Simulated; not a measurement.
## Ligand exchange: SnH(NH2)3 + C3H7N → Sn(NH2)4 + C3H6

Species: SnH(NH2)3, singlet; C3H7N `NC1CC1`, singlet; Sn(NH2)4, singlet; C3H6 (cyclopropane) `C1CC1`, singlet. The partners trade H for NH2: Sn–H and C–NH2 bonds give way to Sn–NH2 and C–H.

Shapes, held fixed at every level: PBE0-D4/def2-TZVP. Flexible molecules stand in one conformer, not always the lowest. Programs: an electronic-structure code. The zero-point and thermal change to 298 K, harmonic and unscaled (PBE0-D4/def2-TZVP), is +5.4 kJ/mol.

| level | kind | ΔH(298 K) (kJ/mol) | less CCSD(T)/def2-TZVPP |
| --- | --- | --- | --- |
| r2SCAN-D4/def2-TZVPP | meta-GGA | -69.0 | +3.5 |
| BHLYP-D4/def2-TZVPP | global hybrid | -67.8 | +4.7 |
| PBE0-D4/def2-TZVPP | global hybrid | -62.7 | +9.8 |
| r2SCAN0-D4/def2-TZVPP | global hybrid | -66.7 | +5.8 |
| wB97X-V/def2-TZVPP | range-separated hybrid | -65.0 | +7.5 |
| MP2/def2-TZVPP | perturbation theory | -78.3 | -5.8 |
| CCSD/def2-TZVPP | coupled cluster or CI | -70.9 | +1.6 |
| CCSD(T)/def2-TZVPP | coupled cluster or CI | -72.5 | 0.0 |

The highest level, CCSD(T)/def2-TZVPP, gives ΔH(298 K) = -72.5 kJ/mol; the levels span -78.3 to -62.7. The column of differences is taken from that level and isn't an error. No measured value is set beside it here. For atoms past krypton def2 sets carry core potentials with scalar relativity. Outer-core shells of Sn are correlated, in sets that cover them unevenly.

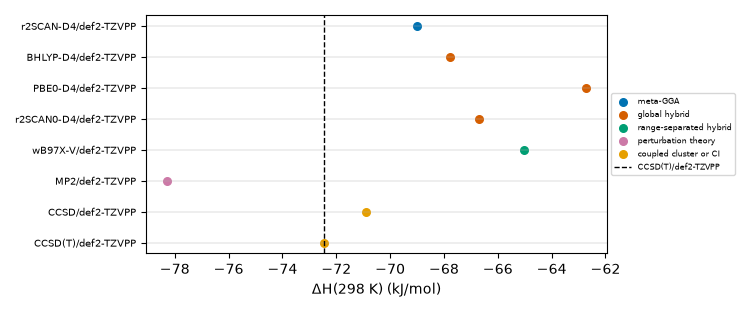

The values of the table, level by level.

Run times: 28 timed runs behind this (inputs of 9 to 13 atoms) took 1.4 s to 3.4 min of wall time each (median 6 s), on 2 to 4 threads of various AMD EPYC, Arm Neoverse and Intel Xeon processors (where recorded), plus one NVIDIA H100 GPU for 7 of the runs. Some hosts and some GPUs were shared, and the program was a development build.
